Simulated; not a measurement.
The vibrational modes at Γ computed for ZnIn (built on the sites of a database entry of YZn), space group Fm-3m.

Level of theory: DFT PBE, scalar-relativistic, plane waves, norm-conserving pseudopotentials. Settings: cutoff 1142.88 eV, 12×12×12 k-mesh, Methfessel-Paxton occupations, smearing width 0.2 eV. With no gap, or one that is small against the smearing, the frequencies hang on the k mesh and the smearing, most of all near Kohn anomalies. The phonon runs are without spin polarisation, although the cell has an odd electron count. The starting cell was built on a prototype and not taken from a measurement, so the phase need not exist.

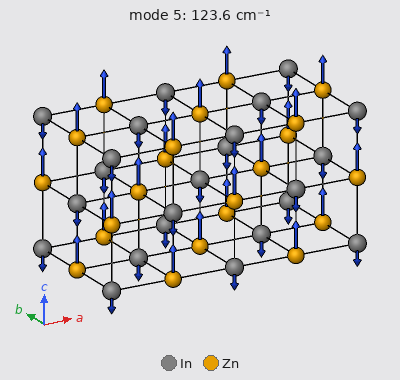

Displacement patterns of mode 5 at Γ; arrows are exaggerated. 2×1×1 conventional cells are drawn. Some periodic images of atoms are drawn too.

Q: Read off the main features.

2 atoms give 6 modes, of which three are translations at zero and 3 are optical. In the optical mode the centre of mass rests, so Zn takes the share M(In)/(M(Zn) + M(In)) = 64 % of the kinetic energy. The highest mode in this list at Γ, 123.6 cm⁻¹, has its largest share on Zn (64 % of the kinetic energy).

Patterns of degenerate modes are one choice out of their space. Modes at Γ, with each element's share of the kinetic energy:

```tsv
mode	frequency (cm⁻¹)	symmetry	In %	Zn %
1	0.0	acoustic	64	36
2	0.0	acoustic	64	36
3	0.0	acoustic	64	36
4	123.6	T1u	36	64
5	123.6	T1u	36	64
6	123.6	T1u	36	64
```

Run time: 87 s on 4 threads of Arm Neoverse N1, shared host (DFPT phonons, PBE, ZnIn, 2 atoms, k-mesh 12×12×12, cutoff 1142.9 eV).

[Logs are printed without paths, hosts, clocks, repeated set-up lines and the standing remarks that a program may print on its own settings, such as how far it seeks lower states.]

[Hosts, paths, dates, database ids (printed as entryN), source tags and the programs' standing remarks are cut or masked in the printed files.]
